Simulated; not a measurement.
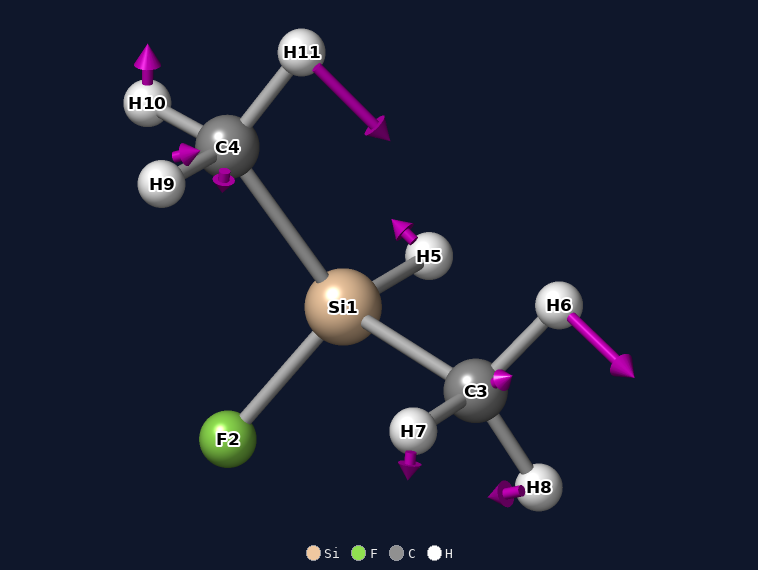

The arrows show one normal mode. Harmonic vibrations computed with RKS PBE0-D4/def2-TZVP at a stationary point of the same level.

> At what wavenumber does it lie?

699 cm⁻¹; it is mode 8 of 27 counted from the lowest.

Run time: the PBE0-D4/def2-TZVP vibrational analysis behind this (11 atoms in its input) took 2.9 min on 4 threads of AMD EPYC. The host was shared, so the time is rough. The program was a development build.
